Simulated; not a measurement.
**Two runs on SiH$_{2}$O$_{2}$F**

System: SiH$_{2}$O$_{2}$F, multiplicity 2, SMILES O[Si](O)F.
Method of the first run: UKS PBE0-D4/def2-TZVPP.

The geometry comes from this level: PBE0-D4/def2-TZVP. Text and figures count atoms from 1; the logs count them from 0 in places.

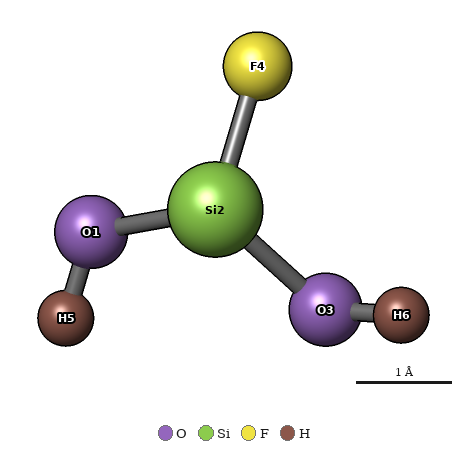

Fig. 1: The structure as given in the input (ball-and-stick view, seen at a tilt; atoms are numbered from 1 in the order of the input).

**Input, the first run**
```yaml
crystal:
  periodic: [false, false, false]
  atoms:
    - {symbol: O, position_ang: [-0.887312, 1.032021, -0.626322]}
    - {symbol: Si, position_ang: [0.382886, 0.026226, -0.446519]}
    - {symbol: O, position_ang: [0.346326, -0.560693, 1.083424]}
    - {symbol: F, position_ang: [0.159445, -1.133927, -1.516285]}
    - {symbol: H, position_ang: [-1.051627, 1.658840, 0.081082]}
    - {symbol: H, position_ang: [1.092282, -1.086566, 1.378520]}
basis:
  gaussian: {orbitals: def2-TZVPP}
magnetization: {spin_polarized: true, initial_magnetization: 1}
hamiltonian: {xc: pbe0, dispersion: d4}
output: {orbitals: {seedname: orbitals}}
```

Hardware: 2 CPU threads, shared host.

**Output (the first run)**
```
Functional definition: PBE0
  parameter a = 0.25
  parameter kappa = 0.804
  parameter beta = 0.06672455060314922
  exchange = (1 - a)*pbe_x(kappa = kappa, mu = beta*pi^2/3) + a*exact_x
  correlation = pbe_c(beta = beta)
867 factors; their error is unknown
mean field evaluation 1: about -14708.3926 eV, gradient 5.4e1 eV
mean field evaluation 2: about -14692.7310 eV, gradient 8.5e1 eV
mean field evaluation 4: about -14717.3335 eV, gradient 3.9e0 eV
mean field evaluation 8: about -14717.3760 eV, gradient 5.2e-2 eV
mean field evaluation 16: about -14717.4138 eV, gradient 4.4e-5 eV
mean field -14717.41377502 eV, -540.8549804105 hartree, gradient 4.4e-5 eV, S^2 0.751599; 0 other end points of the search recorded, 0 dependent functions left out
reference -14717.41380015 eV, -540.8549813342 hartree; 21, 20 occupied and 142, 143 virtual orbitals, 867 factors
Total energy: -14717.49426450 eV, -540.8579383445 hartree
```

The second run used a changed input.

**The two runs side by side**

| quantity | the first run | the second run |
| --- | --- | --- |
| outcome | converged | converged |
| total energy (hartree) | −540.857938 | −540.418038 |
| HOMO (eV) | −6.41 | −6.19 |
| LUMO (eV) | −2.24 | −2.13 |
| ⟨S²⟩ | 0.752 | 0.751 |
| basis functions | 163 | 70 |
| wall time (shared host) | 2.9 s | 1.2 s |

What was changed in the input?

The change (lines with − go, lines with + come):
```diff
-  gaussian: {orbitals: def2-TZVPP}
+  gaussian: {orbitals: def2-SVP}
```

The total energy of the second run is 276.0 kcal/mol higher, which measures the change of settings and not a stability. The HOMO goes from −6.41 to −6.19 eV. The LUMO goes from −2.24 to −2.13 eV. The basis functions go from 163 to 70.

**Output (the second run)**
```
Functional definition: PBE0
  parameter a = 0.25
  parameter kappa = 0.804
  parameter beta = 0.06672455060314922
  exchange = (1 - a)*pbe_x(kappa = kappa, mu = beta*pi^2/3) + a*exact_x
  correlation = pbe_c(beta = beta)
656 factors; integrals over basis functions are off by at most 5.9e-4 eV
mean field evaluation 1: about -14697.7862 eV, gradient 4.7e1 eV
mean field evaluation 2: about -14687.3782 eV, gradient 7.1e1 eV
mean field evaluation 4: about -14705.3478 eV, gradient 2.8e0 eV
mean field evaluation 8: about -14705.4434 eV, gradient 1.3e-1 eV
mean field evaluation 16: about -14705.4435 eV, gradient 5.3e-5 eV
mean field -14705.44347242 eV, -540.4150799038 hartree, gradient 5.5e-5 eV, S^2 0.751454; 0 other end points of the search recorded, 0 dependent functions left out
reference -14705.44349444 eV, -540.4150807130 hartree; 21, 20 occupied and 49, 50 virtual orbitals, 656 factors
Total energy: -14705.52395879 eV, -540.4180377234 hartree
```
